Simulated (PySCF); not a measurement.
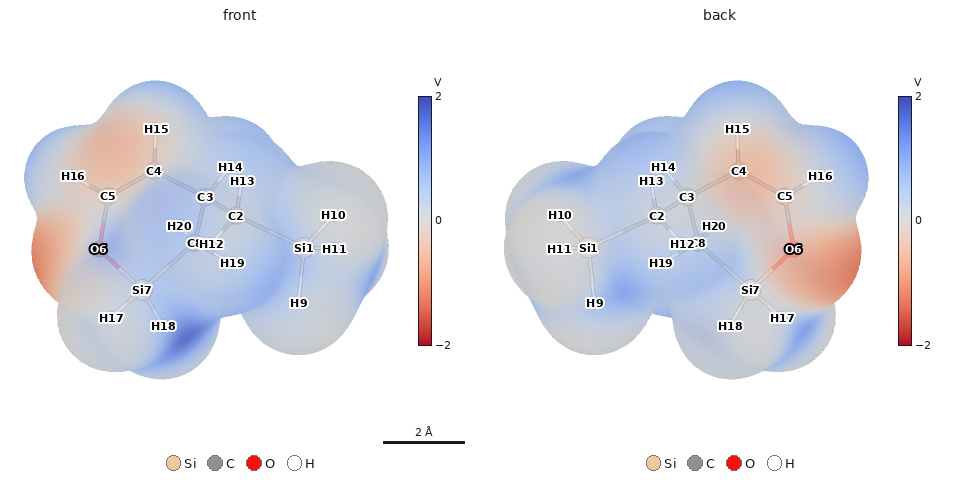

Figure 1: C5H12OSi2 (SMILES [SiH3]C[C@H]1C=CO[SiH2]C1). The electrostatic potential painted on the density surface at 0.002 e/bohr³, seen from the front and from behind; red is negative and blue positive.

Geometry: GFN2-xTB.

Method: PySCF, PBE0/pcSseg-1, SCF density, gas phase, non-relativistic.

```xyz
20

Si    2.4857    0.7063    0.7549
C     0.5953    0.7397    0.9539
C    -0.1204   -0.5870    0.6582
C    -1.5908   -0.4016    0.9197
C    -2.4722    0.0246    0.0273
O    -2.2143    0.3151   -1.2700
Si   -0.7842    0.0144   -2.0095
C     0.1353   -1.0858   -0.7678
H     2.8784    0.7455   -0.6563
H     3.0203   -0.5091    1.3757
H     3.0374    1.8827    1.4311
H     0.1722    1.5178    0.3154
H     0.3551    1.0279    1.9813
H     0.2610   -1.3358    1.3648
H    -1.9337   -0.5763    1.9278
H    -3.5161    0.1739    0.2735
H    -1.1456   -0.6857   -3.2369
H    -0.1221    1.2962   -2.2535
H     1.2069   -1.1473   -0.9473
H    -0.2533   -2.1048   -0.8455
```

> Which sites attract a positive test charge, and which a negative one?

A positive charge is drawn to the negative regions and a negative charge to the positive ones. The most negative region (about −1.2 V) lies over O6, the most positive (about +1.5 V) over Si7. O6 is a likely acceptor of a hydrogen bond.

Cost: the PBE0/pcSseg-1 NMR shielding run behind this (20 atoms in its input) took 92 s on one thread of Arm Neoverse N1, with a peak memory of 1 GiB. The host was shared with other jobs.
